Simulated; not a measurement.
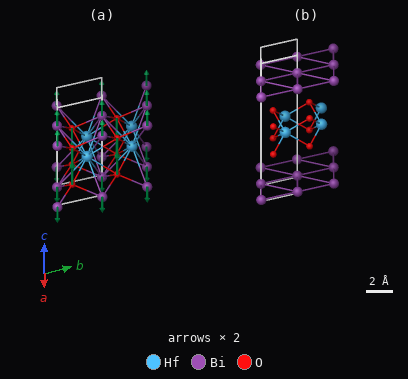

The structure of a crystal of HfBi$_{2}$O$_{2}$ (a generated structure, set up in P-6m2) (coarse preliminary run) before (left) and after (right) a relaxation, at one scale. The green arrows give the displacements (the part carried along by the change of the cell is left out), 2 times their true length.

A ball-and-stick model of the cell of the calculation, repeated 2 × 2 × 1 with one cell outlined, seen from a free direction.

Computed with an electronic-structure code, DFT PBE, scalar-relativistic, plane waves, PAW.

Input
```yaml
crystal:
  lattice:
    - [4.01991722, 0.0, 0.0]
    - [-2.00995861, 3.48135044, 0.0]
    - [0.0, 0.0, 8.15882137]
  atoms:
    - { symbol: Hf, position: [0.33333333, 0.66666667, 0.5] }
    - { symbol: Bi, position: [0.0, 0.0, 0.81425447] }
    - { symbol: Bi, position: [0.0, 0.0, 0.18574553] }
    - { symbol: O, position: [0.66666667, 0.33333333, 0.31536551] }
    - { symbol: O, position: [0.66666667, 0.33333333, 0.68463449] }
basis:
  ecutwfc: 420
kpoints:
  mp_grid: { grid: [6, 6, 2] }
hamiltonian:
  xc: pbe
scf:
  occupations: { method: gaussian, width: 0.1 }
  lower_state_search: "off"
output:
  forces: true
  stress: true
  eigenvalues: true
relax:
  adjacent_minimum: "off"
  f_tol: 0.04
  max_steps: 70
  cell: { stress_tol: 0.4 }
```

Run as
```bash
dft run input.yaml --threads 1 --pin off --max-ram 2560MiB --backend cpu --events-out ev --progress --plain --runs-dir out
```

**Describe what moved and what it gained.**

The energy falls by 1257 meV per atom in 16 accepted moves (20 points after the start). The largest force component goes from 1.7 to 0.0059 eV/Å. Pressure: −9.03 GPa at the start and 0.04 GPa at the end. The SCF was repeated 4 times at an unchanged geometry on a basis and grid sized afresh for the cell, which shifted the energy by 62.2 meV per atom at most. The largest moves relative to the cell, 0.97 Å, are those of O4 and O5. O4 goes along +c. By element the largest moves are O 0.97 Å, Bi 0.67 Å. Hf stays in place. Cell: a = b 4.020 → 3.250 Å (−19.2 %), c 8.159 → 11.540 Å (+41.4 %). Volume −7.6 %. Some distances before and after: Hf1–Bi2 3.458 → 4.687 Å, Bi2–O5 2.550 → 3.650 Å, Hf1–Hf1 4.020 → 3.250 Å, Bi2–Bi2 4.020 → 3.250 Å. Near contacts open: Bi2–O5 (2.55 → 3.65 Å), Bi3–O4 (2.55 → 3.65 Å), Hf1–Bi2 (3.46 → 4.69 Å), Hf1–Bi3 (3.46 → 4.69 Å). Among the angles between lasting bonds that change: O4–Hf1–O5 66.0° → 63.6°. The space group stays P-6m2 (No. 187). Cost: 71 s on 1 thread of Intel(R) Xeon(R) 6975P-C (Granite Rapids), with other jobs on the host, peak memory 0.45 GiB.

Limits of the set-up: the k-point mesh may be coarse for a cell with partly filled bands.
